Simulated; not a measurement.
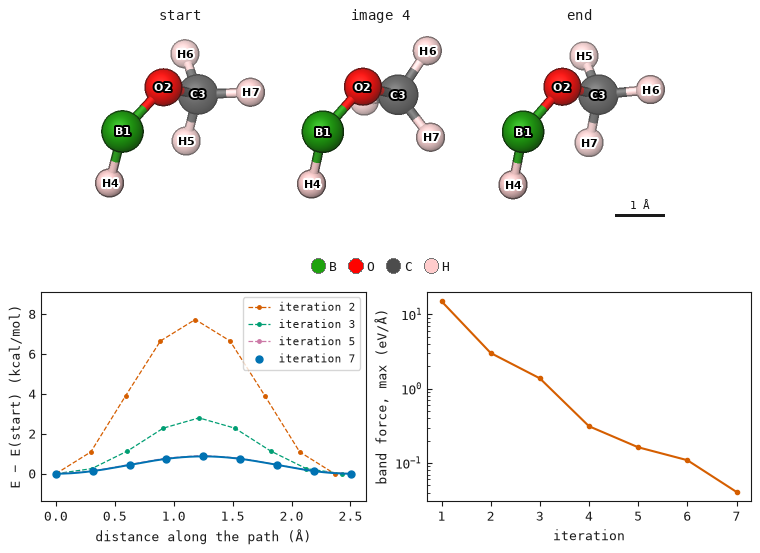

A search for the minimum-energy path of CH4BO (multiplicity 2) by the nudged elastic band. Images are numbered from 0 (start) to 8 (end). The plot follows the band through its iterations. The picture is a ball-and-stick view, seen from a free direction.

These are results of UKS PBE0-D4/cc-pVDZ, not measurements.

Input
```yaml
crystal:
  periodic: [false, false, false]
  atoms:
    - { symbol: B, position_ang: [-1.327627, -1.022703, -0.168032] }
    - { symbol: O, position_ang: [-0.276061, -0.704096, 0.576006] }
    - { symbol: C, position_ang: [0.642469, 0.335598, 0.2442] }
    - { symbol: H, position_ang: [-1.633681, -0.474042, -1.211775] }
    - { symbol: H, position_ang: [0.361533, 0.829146, -0.699544] }
    - { symbol: H, position_ang: [0.647999, 1.070423, 1.062013] }
    - { symbol: H, position_ang: [1.646667, -0.102326, 0.151332] }
magnetization:
  spin_polarized: true
  initial_magnetization: 1
basis:
  gaussian: { orbitals: cc-pVDZ }
hamiltonian:
  xc: pbe0
  dispersion: d4
neb:
  order_check: false
  images: 7
  f_tol: 0.05
  max_iterations: 60
  initial_path: linear
  final_atoms:
    - { symbol: B, position_ang: [-1.4666246, -0.79523795, -0.21633434] }
    - { symbol: O, position_ang: [-0.83090125, 0.20323259, 0.38322349] }
    - { symbol: C, position_ang: [0.56032218, 0.47018991, 0.21558821] }
    - { symbol: H, position_ang: [-0.94781418, -1.59600217, -0.97359064] }
    - { symbol: H, position_ang: [0.67440838, 1.48739401, -0.18528716] }
    - { symbol: H, position_ang: [1.04648015, 0.41813844, 1.20014908] }
    - { symbol: H, position_ang: [1.02542832, -0.25571482, -0.46954863] }
```

Command:
```bash
dft run input.yaml --threads 1 --pin off --max-ram 2048MiB --backend cpu --events-out ev --progress --plain --runs-dir out
```

> How did the profile develop, and is the result final?

The run is converged, with reservations. The band converged in 7 iterations. The largest component of the band force went from 15 to 0.041 eV/Å. The climbing image converged on the top of the path. Its curvatures weren't checked. The straight starting path can push atoms close together and costs iterations. The first iteration put the highest image at 62.96 kcal/mol. The two ends have the same energy, and the highest point, image 4, lies 0.87 kcal/mol above the start.

The PBE0-D4/cc-pVDZ path search behind this (7 atoms in its input) took 1.9 min on one thread of Arm Neoverse V2. The host was shared, so the time is rough. The program was a development build.
